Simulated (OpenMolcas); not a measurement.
# One shape, several levels: PH3 (SMILES P)

Aim: a comparison of 3 runs (PBE/STO-3G, SVWN5/STO-3G, r2SCAN/STO-3G) of PH3. 

The calculation is run with OpenMolcas 26.06.

## 1. The system as given

PH3 has 4 atoms, charge 0, and is taken as a singlet. SMILES: `P`. The P1–H3 distance was set to 2.840 Å, away from the relaxed value. At this shape a bond of the SMILES string is far longer than usual.

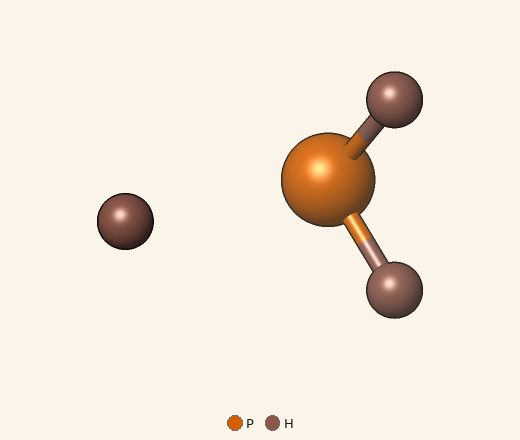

The structure, seen from a chosen angle (phosphorus orange, hydrogen brown).

## 2. A single-point energy at PBE/STO-3G (run 1)

The input, run.input:

```
&GATEWAY
  BasLib=$CurrDir
  Coord
  4
  angstrom
  P        1.697467       0.009992      -0.608393
  H        1.982367       0.302492       0.751407
  H       -1.005500      -0.663000      -0.057200
  H        1.380167       1.359992      -0.912493
  Basis=STO-3G
  Group=NoSym

&SEWARD
  GridInput
  Grid=UltraFine
  End of Grid

&SCF
  KSDFT=PBE
  Thresholds=1e-10 1e-07 1e-07 1e-05
  PrOrbitals=1 1
```

The basis set STO-3G is read from a file made from the Basis Set Exchange's data (not shown).

Command:

```bash
export MOLCAS_MEM=1860
pymolcas run.input > run.log
```

Standard output:

```text
--- Start Module: gateway ---
[...]
--- Stop Module: gateway /rc=_RC_ALL_IS_WELL_ ---
--- Start Module: seward ---
[...]
      Basis functions           12
--- Stop Module: seward /rc=_RC_ALL_IS_WELL_ ---
--- Start Module: scf ---
[...]
       Convergence after  29 Iterations
[...]
::    Total KS-DFT energy                            -338.8865630847
[...]
      Total spin, S                                     0.0000000000
[...]
      Total electronic charge=   18.000000
      Total            charge=   -0.000000
[...]
      Dipole Moment (debye):
      Origin of the operator (angstrom)=    1.6164    0.0387   -0.5608
                   X=  1.0195E+00               Y=  7.9937E-01               Z=  1.3874E-01           Total=  1.3030E+00
      Quadrupole Moment (debye*angstrom):
[...]
--- Stop Module: scf /rc=_RC_ALL_IS_WELL_ ---
[...]
```

Run time: 6.6 s. Hardware: 1 thread of Arm Neoverse V1, shared host; peak memory 0.37 GiB.

## 3. The energy at SVWN5/STO-3G (run 2)

The input, run.inp:

```
* H3P Kohn-Sham DFT
>>> EXPORT MOLCAS_PRINT=2

&GATEWAY
 BasLib=$CurrDir
 Coord
 4
 angstrom
 P        1.697467       0.009992      -0.608393
 H        1.982367       0.302492       0.751407
 H       -1.005500      -0.663000      -0.057200
 H        1.380167       1.359992      -0.912493
 Basis=STO-3G
 Group=NoSym

&SEWARD
 GridInput
 Grid=UltraFine
 End of Grid

&SCF
 KSDFT=SVWN5
 Thresholds=1e-10 1e-07 1e-07 1e-05
 PrOrbitals=1 1
```

The basis set STO-3G is read from a file made from the Basis Set Exchange's data (not shown).

Command:

```bash
export MOLCAS_MEM=1860
pymolcas run.inp > run.log
```

Standard output:

```text
--- Start Module: gateway ---
[...]
--- Stop Module: gateway /rc=_RC_ALL_IS_WELL_ ---
--- Start Module: seward ---
[...]
      Basis functions           12
--- Stop Module: seward /rc=_RC_ALL_IS_WELL_ ---
--- Start Module: scf ---
[...]
       Convergence after  41 Iterations
[...]
::    Total KS-DFT energy                            -337.2715898648
[...]
      Total spin, S                                     0.0000000000
[...]
      Total electronic charge=   18.000000
      Total            charge=   -0.000000
[...]
      Dipole Moment (debye):
      Origin of the operator (angstrom)=    1.6164    0.0387   -0.5608
                   X=  1.4208E+01               Y=  3.1058E+00               Z= -3.1717E+00           Total=  1.4885E+01
      Quadrupole Moment (debye*angstrom):
[...]
--- Stop Module: scf /rc=_RC_ALL_IS_WELL_ ---
[...]
```

Wall time 7.5 s (1 thread of Arm Neoverse V1, shared host); peak memory 0.37 GiB.

## 4. A single-point energy at r2SCAN/STO-3G (run 3)

Changes to run.input since step 2:

```diff
@@ -18,3 +18,5 @@
 &SCF
-  KSDFT=PBE
+  KSDFT=2
+  1.0 MGGA_X_R2SCAN
+  1.0 MGGA_C_R2SCAN
   Thresholds=1e-10 1e-07 1e-07 1e-05
```

The basis set STO-3G is read from a file made from the Basis Set Exchange's data (not shown).

Command:

```bash
export MOLCAS_MEM=1860
pymolcas run.input > run.log
```

Standard output:

```text
--- Start Module: gateway ---
[...]
--- Stop Module: gateway /rc=_RC_ALL_IS_WELL_ ---
--- Start Module: seward ---
[...]
      Basis functions           12
--- Stop Module: seward /rc=_RC_ALL_IS_WELL_ ---
--- Start Module: scf ---
[...]
       Convergence after  33 Iterations
[...]
::    Total KS-DFT energy                            -339.0334821079
[...]
      Total spin, S                                     0.0000000000
[...]
      Total electronic charge=   18.000000
      Total            charge=   -0.000000
[...]
      Dipole Moment (debye):
      Origin of the operator (angstrom)=    1.6164    0.0387   -0.5608
                   X=  1.1261E+00               Y=  8.1822E-01               Z=  1.1212E-01           Total=  1.3965E+00
      Quadrupole Moment (debye*angstrom):
[...]
--- Stop Module: scf /rc=_RC_ALL_IS_WELL_ ---
[...]
```

Wall time 9 s (1 thread of Arm Neoverse V1, shared host); peak memory 0.37 GiB.

## 5. All runs side by side

```tsv
run	level	energy (Eh)	dipole moment (D)	HOMO energy (eV)	LUMO energy (eV)	wall time
1	PBE/STO-3G	-338.886563	1.30	-2.80	-1.16	6.6 s
2	SVWN5/STO-3G	-337.271590	14.89	–	–	7.5 s
3	r2SCAN/STO-3G	-339.033482	1.40	-2.99	-1.24	9 s
```

## 6. Outcome

| quantity | value |
| --- | --- |
| run 3: total energy | -339.03348 Eh |
| run 3: dipole moment | 1.40 D |
| run 3: HOMO energy | -2.99 eV |
| run 3: LUMO energy | -1.24 eV |
| run 3: HOMO–LUMO gap | 1.75 eV |

The dipole moment (its size) runs from 1.30 D (PBE/STO-3G) to 14.89 D (SVWN5/STO-3G). So wide a spread suggests that the runs ended on unlike SCF solutions, not only an effect of the method. Totals of different functionals can't be ranked against each other. In runs 1, 2, 3 the basis is minimal, so the values are rough. In runs 1, 2, 3 a closed-shell determinant meets a far-stretched bond, which it describes badly. All runs together took 23 s, the longest 9 s.
